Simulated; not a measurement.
## F-AlN-H chair monolayer in a perpendicular field

Wanted: the out-of-plane response of the F-AlN-H chair monolayer. A positive field points along +c.

Main program and level: unnamed code; plane-wave DFT, PBE-D3(BJ), built-in PAW (set soft_1); PAW set soft_1.

## 1. Set-up

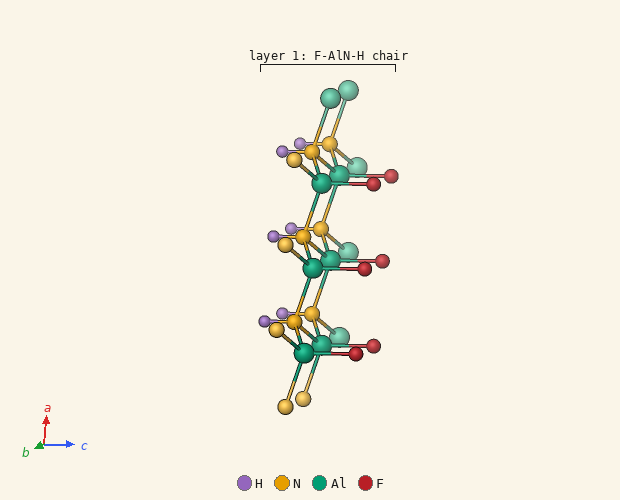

The cell as given, from the side, with the c axis across the page (hydrogen purple, nitrogen orange, aluminium teal, fluorine red). 3×2×1 cells are drawn. Some periodic images of atoms are drawn too.

The cell holds 4 atoms: 1 H, 1 N, 1 Al and 1 F. Its edges and angles: a = 3.168 Å, b = 3.168 Å, c = 37.840 Å, α = 90.0°, β = 90.0°, γ = 120.0°. Vacuum lies along c.

Coordinates:

```cif
data_structure
_symmetry_space_group_name_H-M 'P 1'
_symmetry_Int_Tables_number 1
_cell_length_a 3.1680
_cell_length_b 3.1680
_cell_length_c 37.8400
_cell_angle_alpha 90.000
_cell_angle_beta 90.000
_cell_angle_gamma 120.000
_cell_volume 328.89
loop_
_atom_site_label
_atom_site_type_symbol
_atom_site_fract_x
_atom_site_fract_y
_atom_site_fract_z
_atom_site_occupancy
H1 H 0.66667 0.33333 0.45455 1
N2 N 0.66667 0.33333 0.48150 1
Al3 Al 0.33333 0.66667 0.49841 1
F4 F 0.33333 0.66667 0.54545 1
```

## 2. Relaxing the slab

The starting cell is a guess, so the in-plane lattice and the atoms are relaxed first, with the slab cut off from its images along the normal.

input.yaml

```yaml
crystal:
  lattice:
    - [3.168, 0.0, 0.0]
    - [-1.584, 2.7435684792, 0.0]
    - [0.0, 0.0, 37.8400000001]
  atoms:
    - { symbol: H, position: [0.6666666667, 0.3333333333, 0.4545454545] }
    - { symbol: "N", position: [0.6666666667, 0.3333333333, 0.4815010571] }
    - { symbol: Al, position: [0.3333333333, 0.6666666667, 0.4984143763] }
    - { symbol: F, position: [0.3333333333, 0.6666666667, 0.5454545455] }
  periodic: [true, true, false]
kpoints:
  mp_grid: { grid: [12, 12, 1] }
hamiltonian:
  xc: pbe
  dispersion: d3bj
  pseudopotentials: { kind: paw, paw: { folder: soft_1 } }
scf:
  occupations: { method: fermi_dirac, width: 0.05 }
  convergence: { dr2_threshold: 1.0e-09 }
relax:
  f_tol: 0.004
  max_steps: 90
  cell: {}
output:
  write_potential: true
  write_density: true
  volumetric_format: npy
```

Launch:

```console
dft run input.yaml --threads 2 --pin off --max-ram 3072MiB --backend cpu --events-out ev --progress --plain --runs-dir out
```

Numbers of over 12 decimals in the logs are rounded to 6 here.

What it wrote:

```text
Warning: relax.cell: scf.convergence.dr2_threshold = 1e-9 eV is looser than the 2.21442743652e-10 eV advised for a relaxation that steers and ends on the stress (1e-10 eV for each atom of the cell: 4, times the square of relax.cell.stress_2d_tol = 0.05 N/m over 13.4 Å (the atoms' height at the walk's start and 5 Å past either face), 3.720e-2 GPa, over a crystal's default 0.05). What an SCF threshold leaves in a stress goes as its square root, and in the free energy as the threshold itself, and one threshold admits the most on a small cell: [figures from the program's tests cut] Set scf.convergence.dr2_threshold to 2.21442743652e-10 eV or tighter. [rest of the remark cut]
Engine: dft, x86_64-unknown-linux-gnu
Pseudopotentials: kind: paw
Pseudopotential: H, paw, valence charge 1, recommended cutoff 420 eV (normal), soft_1/H.paw
Pseudopotential: N, paw, valence charge 5, recommended cutoff 420 eV (normal), soft_1/N.paw
Pseudopotential: Al, paw, valence charge 3, recommended cutoff 420 eV (normal), soft_1/Al.paw
Pseudopotential: F, paw, valence charge 7, recommended cutoff 420 eV (normal), soft_1/F.paw
Functional definition: PBE
  parameter kappa = 0.804
  parameter beta = 0.066725
  exchange = pbe_x(kappa = kappa, mu = beta*pi^2/3)
  correlation = pbe_c(beta = beta)
Crystal: 4 atoms, lattice volume = 328.891 Å³
Basis set: ecut = 420 eV, 6367 PW (Γ), exchange–correlation on 48×48×512 points (8 copies of the dense FFT grid, shifted against one another)
Bands: 12, of which v1, the nominal top of the filled ones, is band 8 counted from 1 (7 counted from 0)
Symmetry: 6 space group operations
Space group: P3m1 (ITA 156), of the structure as read, at distance tolerance 6.9e-5 Å
k-points: 19 of 144 (time reversal used)
Non-local potential: H, projectors of the file, l = 0: 2, l = 1: 1
Non-local potential: N, projectors of the file, l = 0: 2, l = 1: 2, l = 2: 1
Non-local potential: Al, projectors of the file, l = 0: 2, l = 1: 2, l = 2: 1
Non-local potential: F, projectors of the file, l = 0: 2, l = 1: 2, l = 2: 1
PAW form: soft (Blöchl's): semilocal exchange-correlation on the pseudo side does not see the compensation charge
PAW one-centre angular grid: H, 110 points (default); XC on 64 Gauss nodes
PAW one-centre angular grid: N, 110 points (default); XC on 64 Gauss nodes
PAW one-centre angular grid: Al, 110 points (default); XC on 64 Gauss nodes
PAW one-centre angular grid: F, 110 points (default); XC on 64 Gauss nodes
Initial density: superposition of atomic densities (neutral atoms: chi_scale 0, normalization atom)
Initial wavefunctions: pseudopotential atomic-orbital guess
Functional: x = pbe(κ = 0.804, μ = 0.219515), c = pbe(β = 0.066725)
SCF iter   1: F=—  HF=-1752.980086 eV  |F-HF|=—  |Δ(HF+E_count)|=         —  Δρ=5.34e-2  dr2=1.22e1  ethr=3.10e-3  ⟨swp⟩=12.1  Hψ=2331  notcnv=0
preconditioner: auto → Resta (q_TF=auto, 1.648 Å⁻¹)  ε∞=1.3  [insulator: Δε(μ)=7.055 eV  Ē_g=14.348 eV  σ=0.050 eV  W_gap=1.00  n_scr=18 (ndim 8)  ℏωp=7.7 eV  f_vac=0.819  D(μ)=0.00/eV (n_scr^D=0)  ε∞_Penn≈1.3  vacuum switching on, ρ_ref=1.5e-2 e/Å³]
SCF iter   2: F=—  HF=-1749.805403 eV  |F-HF|=—  |Δ(HF+E_count)|=    3.17e0  Δρ=3.45e-2  dr2=2.31e0  ethr=3.10e-3  ⟨swp⟩=7.3  Hψ=1066  notcnv=0  defer=1
SCF iter   3: F=—  HF=-1749.323683 eV  |F-HF|=—  |Δ(HF+E_count)|=   4.82e-1  Δρ=1.06e-2  dr2=3.69e-1  ethr=3.10e-3  ⟨swp⟩=4.5  Hψ=733  notcnv=0
SCF iter   4: F=—  HF=-1749.268479 eV  |F-HF|=—  |Δ(HF+E_count)|=   5.52e-2  Δρ=7.34e-3  dr2=1.47e-1  ethr=2.31e-3  ⟨swp⟩=5.2  Hψ=670  notcnv=0  defer=2
SCF iter   5: F=—  HF=-1749.240461 eV  |F-HF|=—  |Δ(HF+E_count)|=   2.80e-2  Δρ=1.29e-3  dr2=1.29e-2  ethr=9.16e-4  ⟨swp⟩=4.7  Hψ=598  notcnv=0  defer=5
SCF iter   6: F=—  HF=-1749.238281 eV  |F-HF|=—  |Δ(HF+E_count)|=   2.18e-3  Δρ=5.15e-4  dr2=1.21e-3  ethr=8.08e-5  ⟨swp⟩=4.4  Hψ=531  notcnv=0  defer=1
SCF iter   7: F=—  HF=-1749.238308 eV  |F-HF|=—  |Δ(HF+E_count)|=   2.72e-5  Δρ=2.79e-4  dr2=7.48e-4  ethr=7.59e-6  ⟨swp⟩=4.5  Hψ=572  notcnv=0  defer=3
SCF iter   8: F=—  HF=-1749.238165 eV  |F-HF|=—  |Δ(HF+E_count)|=   1.43e-4  Δρ=1.30e-4  dr2=1.50e-4  ethr=4.68e-6  ⟨swp⟩=1.8  Hψ=388  notcnv=0  defer=1
SCF iter   9: F=—  HF=-1749.238136 eV  |F-HF|=—  |Δ(HF+E_count)|=   2.92e-5  Δρ=3.19e-5  dr2=7.21e-6  ethr=9.40e-7  ⟨swp⟩=2.8  Hψ=396  notcnv=0
SCF iter  10: F=—  HF=-1749.238334 eV  |F-HF|=—  |Δ(HF+E_count)|=   1.98e-4  Δρ=6.42e-6  dr2=2.62e-7  ethr=4.50e-8  ⟨swp⟩=3.1  Hψ=459  notcnv=0
SCF iter  11: F=—  HF=-1749.238338 eV  |F-HF|=—  |Δ(HF+E_count)|=   3.70e-6  Δρ=1.12e-6  dr2=3.84e-9  ethr=1.63e-9  ⟨swp⟩=2.9  Hψ=374  notcnv=0
SCF iter  12: F=-1749.238338 eV  HF=-1749.238338 eV  |F-HF|=4.41e-11  |Δ(HF+E_count)|=   1.08e-9  Δρ=2.82e-7  dr2=2.05e-10  ethr=6.25e-12  ⟨swp⟩=11.2  Hψ=1653  notcnv=0
SCF 1 converged in 12 iterations: F = -1749.238338 eV  dr2 = 2.05e-10
  greatest PAW one-centre occupation: 0.931 electrons in one spin orbital (limit 2), on the F atom at site 3 (counted from 0), in its partial waves of l = 0
relax step   1: F+E_penalty+E_count = -1749.23833788 eV  Δ(F+E_penalty+E_count) = +0.000e0 eV  max|allowed force component| = 3.578e0 eV/Å  Δτ_max = 0.0000 Å  P = -0.347 N/m  Ω = 328.891 Å³  fix = [c, alpha, beta]  reactions: c -0.000 N/m  (12 SCF iters, accepted)
Crystal: 4 atoms, lattice volume = 326.596 Å³
Basis set: ecut = 420 eV, 6283 PW (Γ), exchange–correlation on 48×48×512 points (8 copies of the dense FFT grid, shifted against one another)
Initial density: handed on by an earlier stage of this run
Initial wavefunctions: those handed on with the density
iter 1 solved again at ethr=1.61e-4 eV; its pass at ethr=3.10e-3 eV (dr2=2.57e-2 eV) is discarded
SCF iter   1: F=—  HF=-1749.448206 eV  |F-HF|=—  |Δ(HF+E_count)|=         —  Δρ=2.87e-3  dr2=2.66e-2  ethr=1.61e-4  ⟨swp⟩=2.1  Hψ=1866  notcnv=0
preconditioner: auto → Resta (q_TF=auto, 1.650 Å⁻¹)  ε∞=1.5  [insulator: Δε(μ)=2.145 eV  Ē_g=12.000 eV  σ=0.050 eV  W_gap=1.00  n_scr=18 (ndim 8)  ℏωp=8.2 eV  f_vac=0.837  D(μ)=0.00/eV (n_scr^D=0)  ε∞_Penn≈1.5  vacuum switching on, ρ_ref=1.0e-2 e/Å³]
SCF iter   2: F=—  HF=-1749.438219 eV  |F-HF|=—  |Δ(HF+E_count)|=   9.99e-3  Δρ=1.24e-3  dr2=2.55e-3  ethr=1.61e-4  ⟨swp⟩=2.6  Hψ=416  notcnv=0
SCF iter   3: F=—  HF=-1749.437940 eV  |F-HF|=—  |Δ(HF+E_count)|=   2.79e-4  Δρ=5.43e-4  dr2=6.95e-4  ethr=1.59e-5  ⟨swp⟩=2.4  Hψ=548  notcnv=0
SCF iter   4: F=—  HF=-1749.437828 eV  |F-HF|=—  |Δ(HF+E_count)|=   1.12e-4  Δρ=2.08e-4  dr2=9.32e-5  ethr=4.34e-6  ⟨swp⟩=2.7  Hψ=405  notcnv=0
[...]
SCF iter   4: F=—  HF=-1749.496058 eV  |F-HF|=—  |Δ(HF+E_count)|=   4.50e-4  Δρ=2.84e-4  dr2=9.14e-5  ethr=1.38e-5  ⟨swp⟩=3.0  Hψ=561  notcnv=0
SCF iter   5: F=—  HF=-1749.496330 eV  |F-HF|=—  |Δ(HF+E_count)|=   2.72e-4  Δρ=1.06e-4  dr2=3.16e-5  ethr=5.71e-7  ⟨swp⟩=2.9  Hψ=436  notcnv=0
SCF iter   6: F=—  HF=-1749.496324 eV  |F-HF|=—  |Δ(HF+E_count)|=   6.50e-6  Δρ=1.46e-5  dr2=3.71e-7  ethr=1.98e-7  ⟨swp⟩=3.0  Hψ=430  notcnv=0
SCF iter   7: F=—  HF=-1749.496329 eV  |F-HF|=—  |Δ(HF+E_count)|=   5.11e-6  Δρ=4.08e-6  dr2=3.42e-8  ethr=2.32e-9  ⟨swp⟩=3.2  Hψ=489  notcnv=0
SCF iter   8: F=—  HF=-1749.496329 eV  |F-HF|=—  |Δ(HF+E_count)|=   5.06e-8  Δρ=8.18e-7  dr2=2.76e-9  ethr=2.13e-10  ⟨swp⟩=2.7  Hψ=435  notcnv=0
SCF iter   9: F=-1749.496329 eV  HF=-1749.496329 eV  |F-HF|=5.23e-11  |Δ(HF+E_count)|=   1.07e-9  Δρ=2.43e-7  dr2=2.14e-10  ethr=6.25e-12  ⟨swp⟩=10.5  Hψ=1583  notcnv=0
SCF 3 converged in 9 iterations: F = -1749.496329 eV  dr2 = 2.14e-10
  greatest PAW one-centre occupation: 0.932 electrons in one spin orbital (limit 2), on the F atom at site 3 (counted from 0), in its partial waves of l = 0
relax step   3: F+E_penalty+E_count = -1749.49632878 eV  Δ(F+E_penalty+E_count) = -5.826e-2 eV  max|allowed force component| = 1.327e0 eV/Å  Δτ_max = 0.0846 Å  P = -0.102 N/m  Ω = 325.614 Å³  energy of the carried Pulay correction = +9.713e-4 eV  fix = [c, alpha, beta]  reactions: c -0.000 N/m  (9 SCF iters, accepted)
[...]
relax step   4: F+E_penalty+E_count = -1749.52011695 eV  Δ(F+E_penalty+E_count) = -2.379e-2 eV  max|allowed force component| = 6.679e-2 eV/Å  Δτ_max = 0.0293 Å  P = -0.004 N/m  Ω = 325.214 Å³  energy of the carried Pulay correction = +1.091e-3 eV  fix = [c, alpha, beta]  reactions: c -0.000 N/m  (8 SCF iters, accepted)
[...]
relax step   5: F+E_penalty+E_count = -1749.52005396 eV  Δ(F+E_penalty+E_count) = +6.298e-5 eV  max|allowed force component| = 1.097e-1 eV/Å  Δτ_max = 0.0018 Å  P = -0.047 N/m  Ω = 325.192 Å³  energy of the carried Pulay correction = +1.097e-3 eV  fix = [c, alpha, beta]  (6 SCF iters, rejected (line search))
[...]
relax step   6: F+E_penalty+E_count = -1749.52017046 eV  Δ(F+E_penalty+E_count) = -5.351e-5 eV  max|allowed force component| = 5.929e-3 eV/Å  Δτ_max = 0.0009 Å  P = -0.015 N/m  Ω = 325.198 Å³  energy of the carried Pulay correction = +1.095e-3 eV  fix = [c, alpha, beta]  reactions: c -0.000 N/m  (7 SCF iters, accepted)
[...]
relax step   7: F+E_penalty+E_count = -1749.52018700 eV  Δ(F+E_penalty+E_count) = -1.654e-5 eV  max|allowed force component| = 2.135e-4 eV/Å  Δτ_max = 0.0001 Å  P = -0.006 N/m  Ω = 325.148 Å³  energy of the carried Pulay correction = +1.110e-3 eV  fix = [c, alpha, beta]  reactions: c -0.000 N/m  (5 SCF iters, accepted)
Initial wavefunctions: pseudopotential atomic-orbital guess (no wavefunctions were taken with the density)
iter 1 solved again at ethr=2.14e-7 eV; its pass at ethr=3.10e-3 eV (dr2=3.43e-5 eV) is discarded
SCF iter   1: F=—  HF=-1749.518938 eV  |F-HF|=—  |Δ(HF+E_count)|=         —  Δρ=2.80e-5  dr2=4.04e-7  ethr=2.14e-7  ⟨swp⟩=5.7  Hψ=3169  notcnv=0
preconditioner: auto → Resta (q_TF=auto, 1.652 Å⁻¹)  ε∞=1.4  [insulator: Δε(μ)=3.044 eV  Ē_g=12.520 eV  σ=0.050 eV  W_gap=1.00  n_scr=18 (ndim 8)  ℏωp=8.2 eV  f_vac=0.839  D(μ)=0.00/eV (n_scr^D=0)  ε∞_Penn≈1.4  vacuum switching on, ρ_ref=1.1e-2 e/Å³]
SCF iter   2: F=—  HF=-1749.519230 eV  |F-HF|=—  |Δ(HF+E_count)|=   2.91e-4  Δρ=1.34e-5  dr2=2.50e-7  ethr=2.53e-9  ⟨swp⟩=3.0  Hψ=469  notcnv=0
SCF iter   3: F=—  HF=-1749.519230 eV  |F-HF|=—  |Δ(HF+E_count)|=   5.61e-8  Δρ=7.86e-6  dr2=3.19e-8  ethr=1.56e-9  ⟨swp⟩=2.2  Hψ=383  notcnv=0
SCF iter   4: F=—  HF=-1749.519230 eV  |F-HF|=—  |Δ(HF+E_count)|=   4.15e-8  Δρ=3.37e-6  dr2=6.31e-9  ethr=1.99e-10  ⟨swp⟩=3.1  Hψ=483  notcnv=0
SCF iter   5: F=-1749.519230 eV  HF=-1749.519230 eV  |F-HF|=1.54e-10  |Δ(HF+E_count)|=   8.85e-9  Δρ=9.90e-7  dr2=9.67e-10  ethr=6.25e-12  ⟨swp⟩=12.4  Hψ=2210  notcnv=0
SCF 8 converged in 5 iterations: F = -1749.519230 eV  dr2 = 9.67e-10
relax step   8: F+E_penalty+E_count = -1749.51922968 eV  Δ(F+E_penalty+E_count) = +9.573e-4 eV  max|allowed force component| = 4.952e-4 eV/Å  Δτ_max = 0.0000 Å  P = -0.042 N/m  Ω = 325.148 Å³  fix = [c, alpha, beta]  reactions: c -0.000 N/m  stress off target by 4.21e-2 N/m on what of the cell is left free  SCF on the basis re-selected at this cell (its energy is not comparable with the rows above)  (5 SCF iters)
basis re-selected at this cell: Δ(F+E_penalty+E_count) = +9.573e-4 eV, ΔP = -0.036 N/m vs the last step (what re-selecting the basis moved, of the pressure what is left beyond the Pulay correction that the steps carried, after the strain that the cell walked since its last selection, with what the two solves' SCF thresholds leave and, on support functions, any second-order correction that the steps lacked; it is no m [...]
WARN: The input density's exchange-correlation potential varies sharply where the density is thin. Do not read a vacuum level from v_tot or v_xc, or from such a field of the output density. On a cell that repeats whose density bears no net charge and no dipole along the vacuum's axis use v_es (v_loc + v_h of the components); under efield.dipole_correction with no amplitude use v_es + v_field, which holds any external [...]
SCF converged after 5 iterations
Free energy (F): -1749.519230 eV
Harris-Foulkes:  -1749.519230 eV  (|F-HF|=1.54e-10)
Internal energy: -1749.519230 eV  (E = F + TS)
E sigma→0 (E₀):  -1749.519230 eV
Fermi energy:    -6.147891 eV
--- Per-component energies (eV) ---
  E_band       = -216.406694
  E_kinetic    = 366.581066
  E_local      = -22657.335352  (includes V_loc(G=0)·N_el)
  E_nonlocal   = 132.131113
  E_hartree    = 11127.808332
  E_xc         = -183.789332
  E_vxc        = -215.552386  (∫ρ·V_xc dr)
  E_paw        = -803.506078  (= ΣΔE_a)
  E_vpaw       = -97.848494  (= ΣTr[D̂ρ^β])
  E_aug_tail   = 0.000568  (compensation charges beyond the density's cutoff)
  E_ewald      = 10268.907976
  E_disp       = -0.317523  (pairwise vdW)
  E_smearing   = -0.000000  (= −TS)
  E_closure    = -0.000000  (closes the sum)
  Σ components = -1749.519230   (vs F -1749.519230, Δ=0.00e0)
--- Forces (eV/Å), atoms counted from 1 ---
  atom   1  H     -0.00000000    -0.00000000    -0.00001292
  atom   2  N      0.00000000     0.00000000     0.00044304
  atom   3  Al    -0.00000000    -0.00000000     0.00010613
  atom   4  F      0.00000000     0.00000000    -0.00048156
  max |Σ_I F_I| component: 5.47e-5 eV/Å
--- 2D stress c σ (N/m, compression-positive) ---
       -0.042110      -0.000000      -0.000000
       -0.000000      -0.042110      -0.000000
       -0.000000      -0.000000      -0.000000
  P = ½ c Tr σ = -0.0421 N/m
--- Band table (eV; the first three rows and the last of 19) ---
  k-point 0: bands = [... 4 lower, -8.2102, -8.2102, -7.7380, -7.7380, -4.6938 (-4.6938°), -3.5275, -3.0100, -2.2780]
  k-point 1: bands = [... 4 lower, -8.5185, -8.2816, -7.8547, -7.7442, -4.5181 (-4.5181°), -3.3826, -2.8517, -2.0917]
  k-point 2: bands = [... 4 lower, -9.0855, -8.4608, -8.0976, -7.7700, -4.0752 (-4.0752°), -2.9568, -2.4101, -1.6092]
  k-point 18: bands = [... 4 lower, -11.0942, -9.1700, -8.5494, -8.4735, 0.5515, 0.5750, 0.6282, 1.6531]
  ° read free of the cell's end (the report's vacuum.weakly_bound_levels)
--- Relaxed structure (7 steps of the walk, 6 accepted, 1 SCFs on fresh bases) ---
  F+E_penalty+E_count = -1749.51922968 eV   max|allowed force component| = 4.952e-4 eV/Å   (the final SCF, on the basis selected at the relaxed cell)
  cell:  # Å, volume = 325.1476 Å³
    - [3.149919, 0.0, 0]
    - [-1.574960, 2.727910, 0]
    - [0, 0, 37.8400000001]
  atoms:
    - { symbol: H, position: [0.666667, 0.333333, 0.455091] }
    - { symbol: N, position: [0.666667, 0.333333, 0.482234] }
    - { symbol: Al, position: [0.333333, 0.666667, 0.499706] }
    - { symbol: F, position: [0.333333, 0.666667, 0.542884] }
```

It took 39 s on 2 threads of Intel Xeon Platinum 8375C at 2.90GHz (Ice Lake), shared host; peak memory 0.56 GiB.

The steps of the relaxation:

```csv
step,energy less that of the first step (eV),largest force component (eV/Å),volume (Å³)
1,0.0000,3.5780,328.89
2,-0.1997,2.0384,326.60
3,-0.2580,1.3274,325.61
4,-0.2818,0.0668,325.21
5,-0.2817,0.1097,325.19
6,-0.2818,0.0059,325.20
7,-0.2818,0.0002,325.15
8*,-0.2809,0.0005,325.15
```

Relaxation steps marked * repeat the geometry before them on a plane-wave basis chosen anew for their cell, so energy and pressure can jump there. Relaxation step 5 was tried and not accepted.

Forces are held to the 6 operations that the run works with; a distortion that breaks them can't arise in this run.

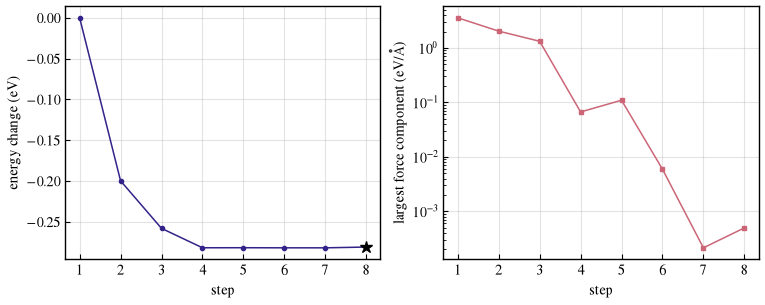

Energy and largest force along the relaxation. Stars mark steps on a basis chosen anew.

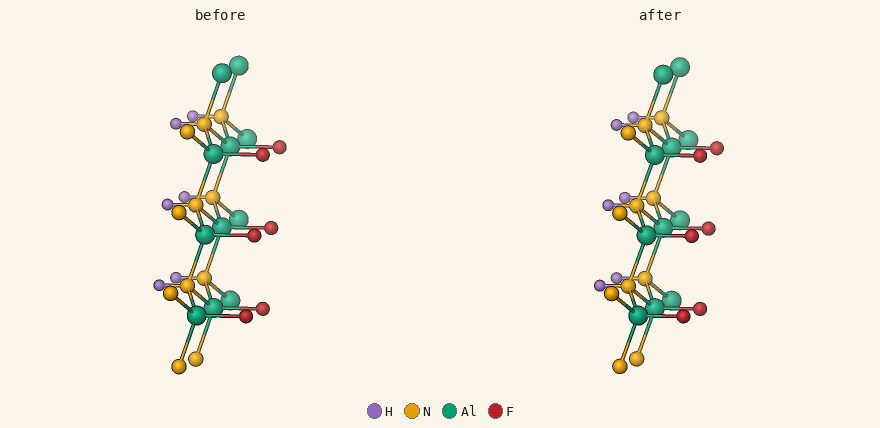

The structure before and after the relaxation, drawn at the same scale.

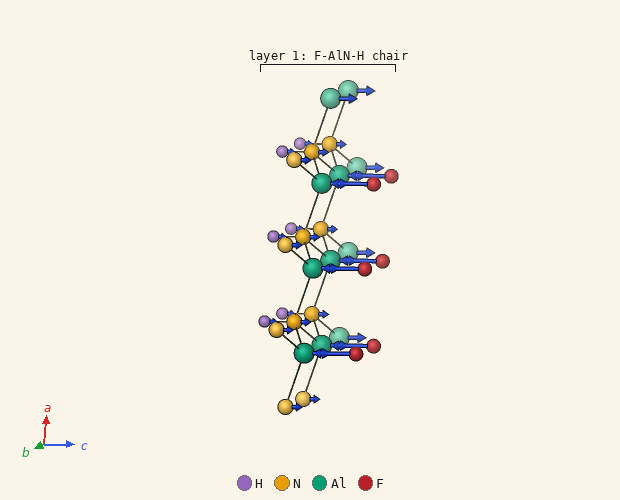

Displacements in the relaxation, exaggerated, measured against the changing cell; the longest in the cell stands for 0.10 Å. 3×2×1 cells are drawn. Some periodic images of atoms are drawn too.

```csv
cell as run,before,after,change
a (Å),3.168,3.150,-0.6 %
b (Å),3.168,3.150,-0.6 %
```

The atoms that moved most (Å, along periodic axes as changes of fractional coordinates times the final cell, across vacuum about the mean position):

```csv
atom,dx,dy,dz,length
F4,0.000,0.000,-0.097,0.097
Al3,0.000,0.000,0.049,0.049
N2,0.000,0.000,0.028,0.028
H1,0.000,0.000,0.021,0.021
```

Final coordinates:

```cif
data_structure
_symmetry_space_group_name_H-M 'P 1'
_symmetry_Int_Tables_number 1
_cell_length_a 3.1499
_cell_length_b 3.1499
_cell_length_c 37.8400
_cell_angle_alpha 90.000
_cell_angle_beta 90.000
_cell_angle_gamma 120.000
_cell_volume 325.15
loop_
_atom_site_label
_atom_site_type_symbol
_atom_site_fract_x
_atom_site_fract_y
_atom_site_fract_z
_atom_site_occupancy
H1 H 0.66667 0.33333 0.45509 1
N2 N 0.66667 0.33333 0.48223 1
Al3 Al 0.33333 0.66667 0.49971 1
F4 F 0.33333 0.66667 0.54288 1
```

This step gave:

| Item | Value |
| --- | --- |
| gap on the k-mesh | 3.044 eV |

The lattice constant a goes from 3.168 to 3.150 Å.

(Part 1 of 2 ends here.)

[Logs are printed without paths, hosts, clocks, repeated set-up lines and the standing remarks that a program may print on its own settings, such as how far it seeks lower states.]

[Hosts, paths, dates, database ids (printed as entryN), source tags and the programs' standing remarks are cut or masked in the printed files.]

[Maps of the electrostatic potential energy from the program leave out the sawtooth potential of an applied field or a dipole correction, so their vacuum need not be flat; planar profiles and work functions include it.]
